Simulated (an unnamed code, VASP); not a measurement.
# ZrMnS2Cl2 (1T-MnCl2 under 1T-ZrS2, AA): VASP beside the unnamed code

Aim: how closely do two programs agree when they are given the same cell, functional and k mesh?

Method: plane waves, with VASP 6.6.1 beside it; single point at PBE with D3(BJ), in the unnamed code.

### Step 1. Set-up

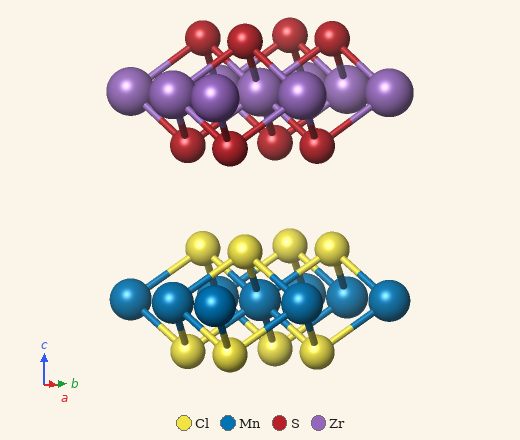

The starting structure, seen from the side, with the c axis up (chlorine yellow, manganese blue, sulfur red, zirconium purple). 2×2×1 cells are drawn. Some periodic images of atoms are drawn too.

The cell holds 6 atoms: 2 Cl, 1 Mn, 2 S and 1 Zr. Its edges and angles: a = 3.647 Å, b = 3.647 Å, c = 26.160 Å, α = 90.0°, β = 90.0°, γ = 120.0°. Vacuum lies along c.

Structure file:

```cif
data_structure
_symmetry_space_group_name_H-M 'P 1'
_symmetry_Int_Tables_number 1
_cell_length_a 3.6474
_cell_length_b 3.6474
_cell_length_c 26.1595
_cell_angle_alpha 90.000
_cell_angle_beta 90.000
_cell_angle_gamma 120.000
_cell_volume 301.38
loop_
_atom_site_label
_atom_site_type_symbol
_atom_site_fract_x
_atom_site_fract_y
_atom_site_fract_z
_atom_site_occupancy
Cl1 Cl 0.66667 0.33333 0.32502 1
Cl2 Cl 0.33333 0.66667 0.43185 1
Mn3 Mn 0.00000 0.00000 0.37867 1
S4 S 0.66667 0.33333 0.54306 1
S5 S 0.33333 0.66667 0.65440 1
Zr6 Zr 0.00000 0.00000 0.59865 1
```

### Step 2. VASP: single point, PBE with D3(BJ)

With cell and atoms fixed, the geometry can't cause a difference; cores, projectors, grids and the points listed under the comparison can.

Lines of VASP's logs that name or quote its potential files are left out.

INCAR reads:

```
SYSTEM = ZrMnS2Cl2
PREC = Normal
ENCUT = 360
EDIFF = 1E-06
NELM = 120
ISMEAR = -1
SIGMA = 0.05
LREAL = .FALSE.
ALGO = Fast
GGA = PE
IVDW = 12
NBANDS = 41
ISPIN = 2
MAGMOM = 0.6 0.6 4 0.6 0.6 0.6
LMAXMIX = 4
LORBIT = 11
LWAVE = .FALSE.
LCHARG = .TRUE.
IDIPOL = 3
LDIPOL = .TRUE.
DIPOL = 0.5 0.5 0.489
LVHAR = .TRUE.
LVACPOTAV = .TRUE.
LELF = .TRUE.
NEDOS = 1500
```

POSCAR reads:

```
ZrMnS2Cl2
1.0
    3.6473705875      0.0000000000      0.0000000000
   -1.8236852937      3.1587155857      0.0000000000
    0.0000000000      0.0000000000     26.1595386706
Cl Mn S Zr
2 1 2 1
Direct
    0.6666666667      0.3333333333      0.3250157519
    0.3333333333      0.6666666667      0.4318540186
    0.0000000000      0.0000000000      0.3786705695
    0.6666666667      0.3333333333      0.5430562207
    0.3333333333      0.6666666667      0.6543956123
    0.0000000000      0.0000000000      0.5986540074
```

KPOINTS reads:

```
Automatic mesh
0
Gamma
12 12 1
0 0 0
```

PAW data sets: Cl, Mn, S and Zr_sv (PBE family, release 64).

Launch:

```console
> mpirun -np 2 vasp_std
```

Numbers of over 12 decimals in the logs are rounded to 6 here.

Log:

```text
[banner, memory and clock lines left out]
running    2 mpi-ranks, on    1 nodes
 distrk:  each k-point on    2 cores,    1 groups
 distr:  one band on    1 cores,    2 groups

 POSCAR found type information on POSCAR ClMnS Zr
 POSCAR found :  4 types and       6 ions
 LDA part: xc-table for (Slater+PW92), standard interpolation
|                                                                             |
|           W    W    AA    RRRRR   N    N  II  N    N   GGGG   !!!           |
|           W    W   A  A   R    R  NN   N  II  NN   N  G    G  !!!           |
|           W    W  A    A  R    R  N N  N  II  N N  N  G       !!!           |
|           W WW W  AAAAAA  RRRRR   N  N N  II  N  N N  G  GGG   !            |
|           WW  WW  A    A  R   R   N   NN  II  N   NN  G    G                |
|           W    W  A    A  R    R  N    N  II  N    N   GGGG   !!!           |
|                                                                             |
|     The number of bands has been changed from the values supplied in        |
|     The orbitals not found in the WAVECAR file will be initialized with     |
|     random numbers, which is usually adequate. For correlated               |
|     calculations, however, you should redo the groundstate calculation.     |
|     I found NBANDS = 41. Now, NBANDS = 42.                                  |
|                                                                             |

 POSCAR, INCAR and KPOINTS ok, starting setup
 FFT: planning ... GRIDC
 FFT: planning ... GRID_SOFT
 FFT: planning ... GRID
 WAVECAR not read
 entering main loop
       N       E                     dE             d eps       ncg     rms          rms(c)
DAV:   1     0.349507146182E+03    0.34951E+03   -0.14545E+04  3248   0.662E+02
DAV:   2     0.491069087020E+01   -0.34460E+03   -0.31824E+03  3574   0.202E+02
DAV:   3    -0.379005591067E+02   -0.42811E+02   -0.41706E+02  4880   0.746E+01
DAV:   4    -0.404549571529E+02   -0.25544E+01   -0.25281E+01  5024   0.209E+01
DAV:   5    -0.406694956017E+02   -0.21454E+00   -0.21434E+00  5224   0.316E+00    0.237E+01
RMM:   6    -0.109508405619E+03   -0.68839E+02   -0.75291E+01  4608   0.538E+01    0.948E+01
RMM:   7    -0.520104502956E+02    0.57498E+02   -0.12055E+01  4189   0.245E+01    0.517E+01
RMM:   8    -0.321733907652E+02    0.19837E+02   -0.79353E+00  4227   0.139E+01    0.189E+01
RMM:   9    -0.361147446204E+02   -0.39414E+01   -0.21771E+00  4684   0.472E+00    0.170E+01
RMM:  10    -0.333208617010E+02    0.27939E+01   -0.84194E-01  4475   0.490E+00    0.132E+01
RMM:  11    -0.348091747363E+02   -0.14883E+01   -0.10047E+00  4473   0.326E+00    0.976E+00
RMM:  12    -0.358661487401E+02   -0.10570E+01   -0.96767E-01  4703   0.282E+00    0.659E+00
RMM:  13    -0.365293655324E+02   -0.66322E+00   -0.66423E-01  4918   0.243E+00    0.350E+00
RMM:  14    -0.365242907027E+02    0.50748E-02   -0.16457E-01  5064   0.136E+00    0.225E+00
[...]
RMM:  21    -0.371918700071E+02   -0.45031E-01   -0.39514E-03  4896   0.216E-01    0.415E-01
RMM:  22    -0.372178424873E+02   -0.25972E-01   -0.32267E-03  5029   0.180E-01    0.290E-01
RMM:  23    -0.372382795671E+02   -0.20437E-01   -0.26020E-03  5059   0.153E-01    0.195E-01
RMM:  24    -0.372562688066E+02   -0.17989E-01   -0.31599E-03  5113   0.154E-01    0.117E-01
RMM:  25    -0.372653798910E+02   -0.91111E-02   -0.98368E-04  5193   0.898E-02    0.122E-01
RMM:  26    -0.372690917573E+02   -0.37119E-02   -0.81640E-04  5011   0.935E-02    0.867E-02
RMM:  27    -0.372694777409E+02   -0.38598E-03   -0.36578E-04  5245   0.551E-02    0.594E-02
RMM:  28    -0.372695551483E+02   -0.77407E-04   -0.12869E-04  5350   0.343E-02    0.390E-02
WARNING in EDDRMM: call to ZHEGV failed, returncode =   8  4      4
RMM:  29    -0.372695903476E+02   -0.35199E-04   -0.42134E-05  5345   0.203E-02    0.242E-02
RMM:  30    -0.372696591086E+02   -0.68761E-04   -0.90555E-06  4991   0.117E-02    0.204E-02
RMM:  31    -0.372697578655E+02   -0.98757E-04   -0.61411E-06  4618   0.113E-02    0.145E-02
RMM:  32    -0.372698545279E+02   -0.96662E-04   -0.11228E-05  4730   0.128E-02    0.813E-03
RMM:  33    -0.372699145372E+02   -0.60009E-04   -0.53644E-06  4484   0.801E-03    0.513E-03
RMM:  34    -0.372699541175E+02   -0.39580E-04   -0.23802E-06  3909   0.679E-03    0.317E-03
RMM:  35    -0.372699796774E+02   -0.25560E-04   -0.13137E-06  3597   0.486E-03    0.193E-03
RMM:  36    -0.372699910863E+02   -0.11409E-04   -0.51588E-07  3237   0.385E-03    0.120E-03
RMM:  37    -0.372699940375E+02   -0.29511E-05   -0.17202E-07  3106   0.268E-03    0.108E-03
RMM:  39    -0.372700080905E+02   -0.71522E-05   -0.13766E-07  2945   0.171E-03    0.646E-04
RMM:  40    -0.372700100591E+02   -0.19686E-05   -0.44928E-08  2697   0.140E-03    0.456E-04
RMM:  41    -0.372700126046E+02   -0.25455E-05   -0.37009E-08  2556   0.973E-04    0.229E-04
RMM:  42    -0.372700162519E+02   -0.36473E-05   -0.42552E-08  2721   0.111E-03    0.211E-04
RMM:  43    -0.372700170237E+02   -0.77186E-06   -0.17918E-08  2426   0.933E-04
|                                                                             |
|           W    W    AA    RRRRR   N    N  II  N    N   GGGG   !!!           |
|           W    W   A  A   R    R  NN   N  II  NN   N  G    G  !!!           |
|           W    W  A    A  R    R  N N  N  II  N N  N  G       !!!           |
|           W WW W  AAAAAA  RRRRR   N  N N  II  N  N N  G  GGG   !            |
|           WW  WW  A    A  R   R   N   NN  II  N   NN  G    G                |
|           W    W  A    A  R    R  N    N  II  N    N   GGGG   !!!           |
|                                                                             |
|     Did not find any points to average over, which means that no vacuum     |
|     field-free region was found. Please increase the size of  your cell     |
|     in the dimension of the dipole correction to obtain accurate            |
|     workfunction values.                                                    |
|                                                                             |

   1 F= -.38819146E+02 E0= -.38819145E+02  d E =-.274785E-05  mag=     5.0000
```

From OUTCAR (step 2):

```text
ion  position               nearest neighbor table
   1  0.667  0.333  0.325-   3 2.53   3 2.53   3 2.53
   2  0.333  0.667  0.432-   3 2.52   3 2.52   3 2.52
   3  0.000  0.000  0.379-   2 2.52   2 2.52   2 2.52   1 2.53   1 2.53   1 2.53
   4  0.667  0.333  0.543-   6 2.56   6 2.56   6 2.56
   5  0.333  0.667  0.654-   6 2.56   6 2.56   6 2.56
   6  0.000  0.000  0.599-   4 2.56   4 2.56   4 2.56   5 2.56   5 2.56   5 2.56

  LATTYP: Found a hexagonal cell.
 ALAT       =     3.6473705875
 C/A-ratio  =     7.1721636294

 Subroutine GETGRP returns: Found  6 space group operations
 (whereof  6 operations were pure point group operations)

The static configuration has the point symmetry C_3v.

 Found     19 irreducible k-points:

   k-points           NKPTS =     19   k-points in BZ     NKDIM =     19   number of bands    NBANDS=     42

   dimension x,y,z NGX =    18 NGY =   18 NGZ =  126
   dimension x,y,z NGXF=    36 NGYF=   36 NGZF=  252

   ENCUT  =  360.0 eV  26.46 Ry    5.14 a.u.   5.64  5.64 40.47*2*pi/ulx,y,z

   NELECT =      45.0000    total number of electrons

 k-points in reciprocal lattice and weights: Automatic mesh
   0.00000000  0.00000000  0.00000000       0.007
   0.08333333  0.00000000  0.00000000       0.042
   0.16666667  0.00000000  0.00000000       0.042
   0.25000000  0.00000000  0.00000000       0.042
   0.33333333  0.00000000  0.00000000       0.042
   0.41666667  0.00000000  0.00000000       0.042
   0.50000000  0.00000000  0.00000000       0.021
   0.08333333  0.08333333  0.00000000       0.042
   0.16666667  0.08333333  0.00000000       0.083
[...]
0.33333333  0.25000000  0.00000000       0.083
   0.33333333  0.33333333  0.00000000       0.014

 dipolmoment           0.000000      0.000000      0.005478 electrons x Angstroem

 average (electrostatic) potential at core
       1 -97.2381       2 -97.2963       3 -51.2103       4 -92.3824       5 -92.3488
       6 -85.8323

 E-fermi :  -1.4494

 spin component 1
 k-point     1 :       0.0000    0.0000    0.0000
  band No.  band energies     occupation
    ...
     21      -2.7592      1.00000
     22      -2.0595      0.99999
     23      -2.0595      0.99999
     24      -1.9780      0.99997
     25      -1.9780      0.99997
     26      -0.3419      0.00000
     27      -0.3419      0.00000
     28       0.5585      0.00000
     29       1.9809      0.00000
     30       3.2022      0.00000
    ...

 k-point     2 :       0.0833    0.0000    0.0000
  band No.  band energies     occupation
    ...
     21      -2.6434      1.00000
     22      -2.5041      1.00000
     23      -2.2510      1.00000
     24      -2.1138      1.00000
     25      -2.0211      0.99999
     26      -0.2742      0.00000
     27      -0.0916      0.00000
     28       0.6689      0.00000
     29       2.1914      0.00000
     30       2.8756      0.00000
    ...

 k-point     3 :       0.1667    0.0000    0.0000
  band No.  band energies     occupation
    ...
     21      -3.4037      1.00000
     22      -2.6153      1.00000
     23      -2.5698      1.00000
     24      -2.2337      1.00000
     25      -2.0857      1.00000
     26      -0.3427      0.00000
     27       0.3963      0.00000
     28       0.9468      0.00000
     29       2.4162      0.00000
     30       2.8485      0.00000
    ...

 k-point     4 :       0.2500    0.0000    0.0000
  band No.  band energies     occupation
    ...
     21      -3.4495      1.00000
     22      -2.8922      1.00000
     23      -2.6236      1.00000
     24      -2.3239      1.00000
     25      -2.1225      1.00000
     26      -0.5413      0.00000
     27       0.8407      0.00000
     28       1.2335      0.00000
     29       2.6068      0.00000
     30       3.1502      0.00000
    ...

 k-point     5 :       0.3333    0.0000    0.0000
  band No.  band energies     occupation
    ...
     21      -3.5233      1.00000
     22      -2.9966      1.00000
     23      -2.8532      1.00000
     24      -2.3178      1.00000
     25      -2.1135      1.00000
     26      -0.7372      0.00000
     27       1.1533      0.00000
     28       1.4689      0.00000
     29       3.1920      0.00000
     30       3.2714      0.00000
    ...

 k-point     6 :       0.4167    0.0000    0.0000
  band No.  band energies     occupation
    ...
     21      -3.6269      1.00000
     22      -3.1447      1.00000
     23      -2.9862      1.00000
     24      -2.1903      1.00000
     25      -2.0875      1.00000
     26      -0.8749      0.00001
     27       1.3503      0.00000
     28       1.6594      0.00000
     29       3.0128      0.00000
     30       3.5161      0.00000
    ...

 Edisp (eV)   -1.54913

  Total      -0.07483    -0.07483    -0.00584    -0.00000     0.00000     0.00000
  in kB      -0.39782    -0.39782    -0.03106    -0.00000     0.00000     0.00000
  external pressure =       -0.28 kB  Pullay stress =        0.00 kB

  energy-cutoff  :      360.00
  volume of cell :      301.38
      direct lattice vectors                 reciprocal lattice vectors
     3.647370588  0.000000000  0.000000000     0.274170111  0.158292188  0.000000000
    -1.823685294  3.158715586  0.000000000     0.000000000  0.316584375  0.000000000
     0.000000000  0.000000000 26.159538671     0.000000000  0.000000000  0.038226974

 POSITION                                       TOTAL-FORCE (eV/Angst)
 -----------------------------------------------------------------------------------
      1.82369      1.05291      8.50226         0.000000      0.000000     -0.005414
     -0.00000      2.10581     11.29710        -0.000000      0.000000     -0.012040
      0.00000      0.00000      9.90585        -0.000000      0.000000     -0.005193
      1.82369      1.05291     14.20610        -0.000000     -0.000000     -0.003624
     -0.00000      2.10581     17.11869         0.000000      0.000000      0.019934
      0.00000      0.00000     15.66051         0.000000      0.000000      0.006338
 -----------------------------------------------------------------------------------
    total drift:                               -0.000001     -0.000002     -0.001545

  FREE ENERGIE OF THE ION-ELECTRON SYSTEM (eV)
  ---------------------------------------------------
  free  energy   TOTEN  =       -38.8191458867 eV

  energy  without entropy=      -38.8191431388  energy(sigma->0) =      -38.81914451

 vacuum level on the upper side and lower side of the slab         4.380         4.294

 total charge
# of ion       s       p       d       tot
------------------------------------------
    1        1.600   3.528   0.000   5.128
    2        1.601   3.528   0.000   5.129
    3        0.200   0.206   4.907   5.313
    4        1.346   2.417   0.000   3.763
    5        1.345   2.414   0.000   3.759
    6        2.172   6.025   1.445   9.643
--------------------------------------------------
tot          8.264  18.118   6.352  32.734

 magnetization (x)
# of ion       s       p       d       tot
------------------------------------------
    1        0.009   0.096   0.000   0.104
    2        0.009   0.095   0.000   0.104
    3        0.031   0.024   4.372   4.427
    4        0.000   0.000   0.000   0.000
    5        0.000   0.000   0.000   0.000
    6        0.000   0.000   0.002   0.002
--------------------------------------------------
tot          0.050   0.215   4.374   4.638

[... 6 further parts left out ...]
```

(Part 1 of 2 ends here.)

[Lines on the potential files, build, host, timing and source positions are cut from VASP's logs without a mark.]

[Logs are printed without paths, hosts, clocks, repeated set-up lines and the standing remarks that a program may print on its own settings, such as how far it seeks lower states.]

[Hosts, paths, dates, database ids (printed as entryN), source tags and the programs' standing remarks are cut or masked in the printed files.]
